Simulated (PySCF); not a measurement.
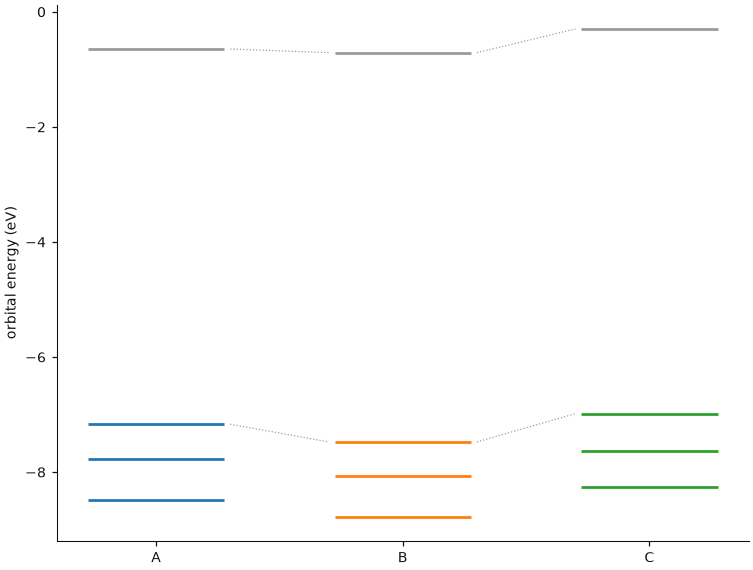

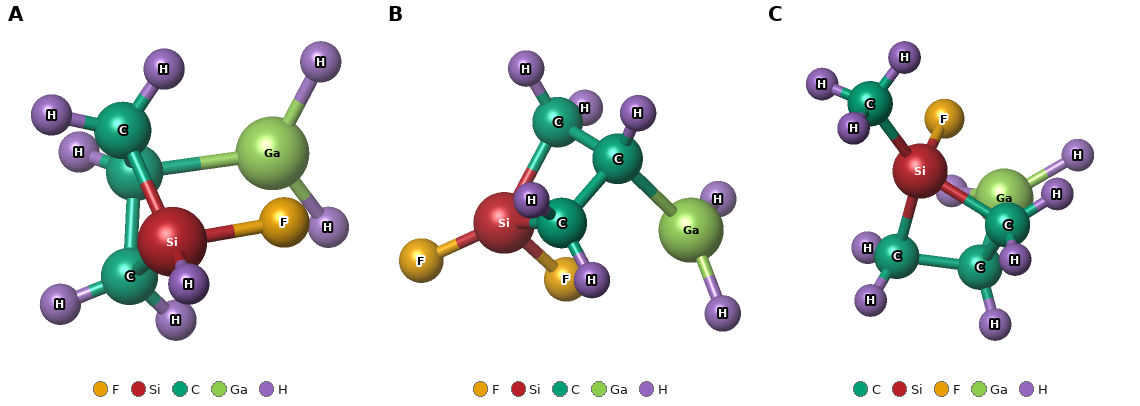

Related molecules: A is C₃H₈FGaSi, SMILES F[Si@H]1C[C@@H]([GaH2])C1, singlet; B is C₃H₇F₂GaSi, SMILES F[Si]1(F)C[CH]([GaH2])C1, singlet; C is C₄H₁₀FGaSi, SMILES C[Si@]1(F)C[C@@H]([GaH2])C1, singlet. Frontier orbital energies, PBE0/def2-SVPD in PySCF, at a GFN2-xTB geometry (no frequency check); drawn are at most three filled levels and, in grey, the LUMO with any level within 0.03 eV of it; dotted lines join the HOMOs and the LUMOs.

Q: What does the change do to the frontier levels?

A: From A to B the HOMO falls by 0.31 eV and the LUMO falls by 0.06 eV, so the separation goes from 6.52 to 6.77 eV. From A to C the HOMO rises by 0.18 eV and the LUMO rises by 0.35 eV, so the separation goes from 6.52 to 6.69 eV.

Limits of at least one run: one conformer of a flexible molecule; the tight-binding geometry is rougher than a DFT one and adds to the error.

Timing: 3 timed runs behind this (TDDFT PBE0/def2-SVPD; inputs of 14 to 17 atoms) took 55 to 87 s of wall time each, on one thread of Arm Neoverse V1. The hosts were shared with other jobs, which can slow a run.
